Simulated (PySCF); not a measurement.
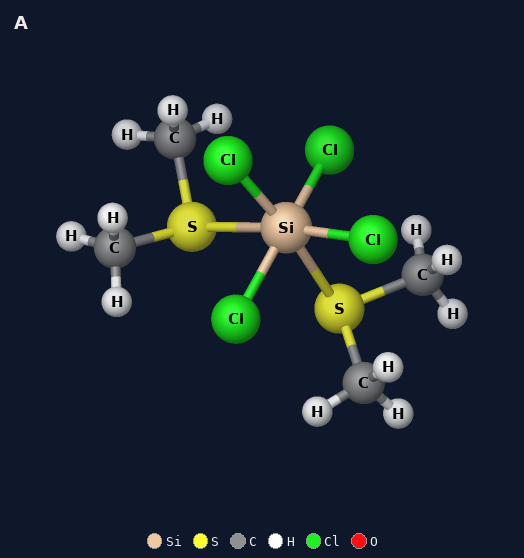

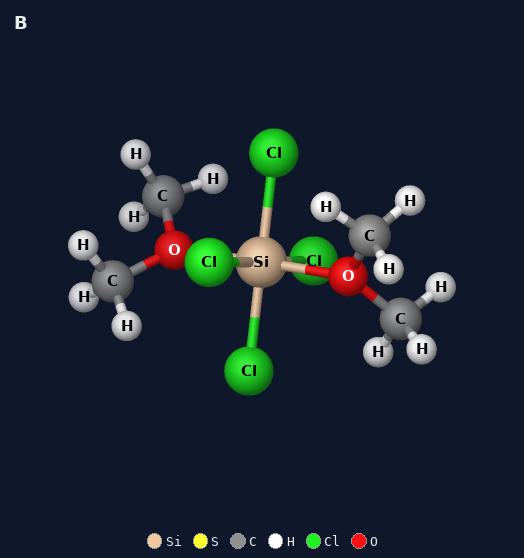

Two related species, optimised with PBE0-D3(BJ)/def2-SVP; properties computed with PySCF 2.14.0. Both: charge 0, singlet.

What are A and B?

Answer. A is cis-Si(SMe2)2Cl4, B is trans-Si(OMe2)2Cl4.

Compare them. With PBE0/pcSseg-1: dipole moment (D), HOMO–LUMO gap (eV), HOMO energy (Kohn–Sham orbital) (eV), shielding of Si (ppm), Hirshfeld charge of Si (e), IAO charge of Si (e). With ωB97X-D/def2-SVPD: lowest vertical singlet excitation (eV), mean static polarisability (bohr³). With PBE0-D3(BJ)/def2-SVP: mean Si–Cl length (Å).

```tsv
quantity	A	B
dipole moment (D)	5.76	0.36
HOMO–LUMO gap (eV)	6.14	6.80
HOMO energy (Kohn–Sham orbital) (eV)	−7.76	−7.33
shielding of Si (ppm)	464.4	458.7
Hirshfeld charge of Si (e)	0.28	0.36
IAO charge of Si (e)	0.86	1.05
lowest vertical singlet excitation (eV)	5.40	5.67
mean static polarisability (bohr³)	173.2	137.6
mean Si–Cl length (Å)	2.139	2.164
```

Each is one conformer, and no frequency run is at hand to confirm it as a minimum.

Time and hardware: 6 timed runs behind this (inputs of 23 atoms) took 43 s to 6.9 min of wall time each (median 2 min), on 2 threads of AMD EPYC 9R45 or Intel Xeon Platinum 8259CL. The hosts were shared, so the times are rough.
